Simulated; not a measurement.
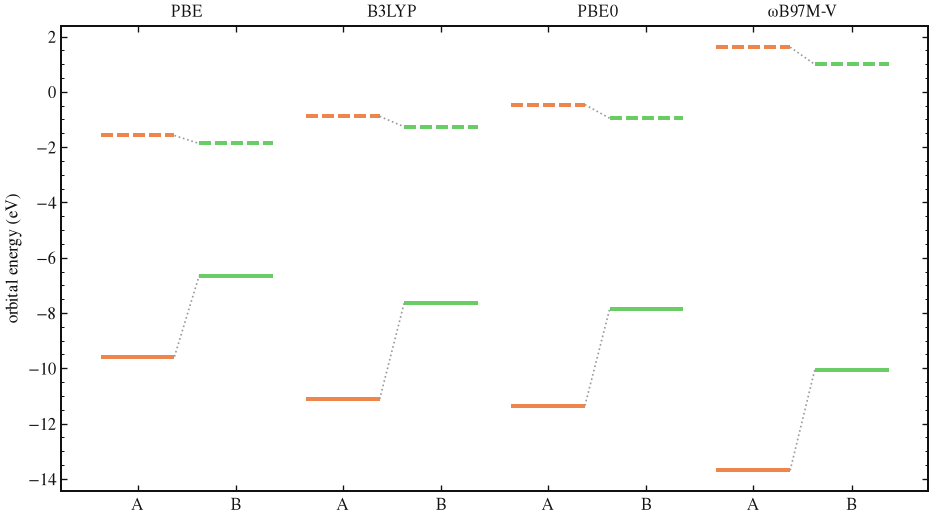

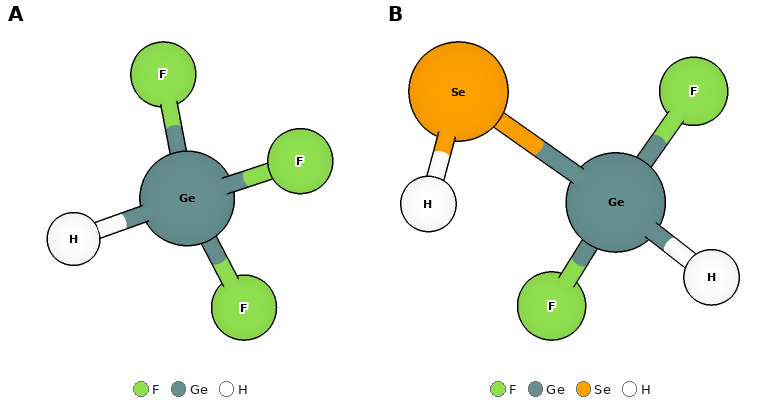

One change: A, GeHF₃ (SMILES [F][GeH]([F])[F]), becomes B, GeH₂SeF₂ (SMILES [F][GeH]([F])[SeH]). F on Ge is replaced by SeH. HOMO (solid) and LUMO (dashed) computed in def2-TZVPP at PBE0-D4/def2-TZVP geometries, both minima by their frequencies, gas phase. Empty levels above zero depend strongly on the basis.

Question: What does the change do to HOMO and LUMO?

Answer: PBE: the HOMO rises by 2.92 eV, the LUMO falls by 0.29 eV, and the separation goes from 8.00 to 4.79 eV. B3LYP: the HOMO rises by 3.49 eV, the LUMO falls by 0.38 eV, and the separation goes from 10.23 to 6.36 eV. PBE0: the HOMO rises by 3.48 eV, the LUMO falls by 0.49 eV, and the separation goes from 10.89 to 6.92 eV. ωB97M-V: the HOMO rises by 3.64 eV, the LUMO falls by 0.62 eV, and the separation goes from 15.31 to 11.04 eV.

Question: Do the functionals agree on the effect?

Answer: They agree on the direction for both levels; the HOMO shift lies between 2.92 and 3.64 eV and the LUMO shift between −0.62 and −0.29 eV, while the separations themselves differ by up to 7.3 eV between functionals.
